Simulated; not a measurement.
# Relaxation around Pb on the Ga site in GaN

Pb on the Ga site in GaN, a crystal with space group F4̄3m: charge state +1, in a supercell of 54 atoms whose total spin moment was set to 2 μB. The atoms were relaxed with r²SCAN.

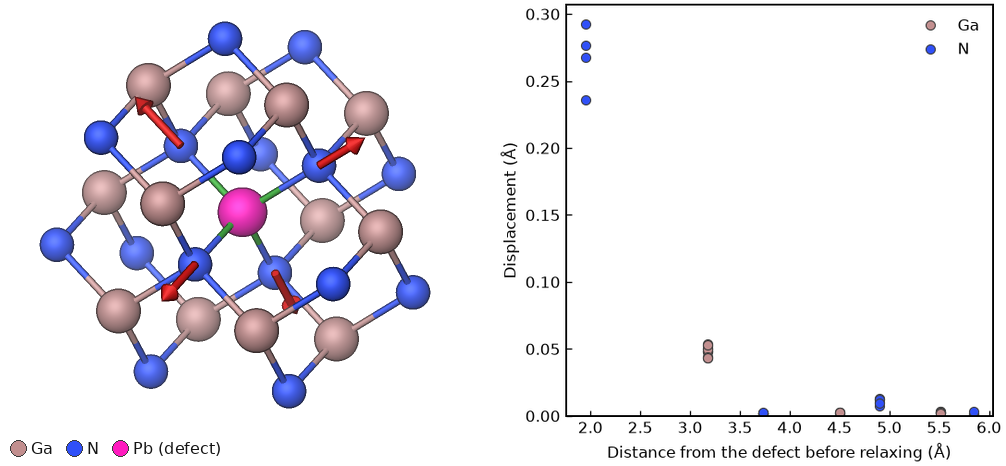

Left: the surroundings of the defect before relaxing, with arrows 5 times as long as the displacements. Right: how far each other atom moves.

The nearest neighbours of the Pb atom are four N. Their distance from it grows from 1.95 to 2.22 Å on average. The largest displacement of another atom is 0.29 Å; beyond 4.8 Å, half the shortest distance between a defect and its periodic image, no atom moves by more than 0.02 Å.

Cost of the run (relaxation of atoms, r2SCAN, spin-polarised, Ga26PbN27, 54 atoms, charge +1, k-mesh 2×2×2, cutoff 500 eV): 16 min of wall time on 4 threads of Arm Neoverse V1, shared host.
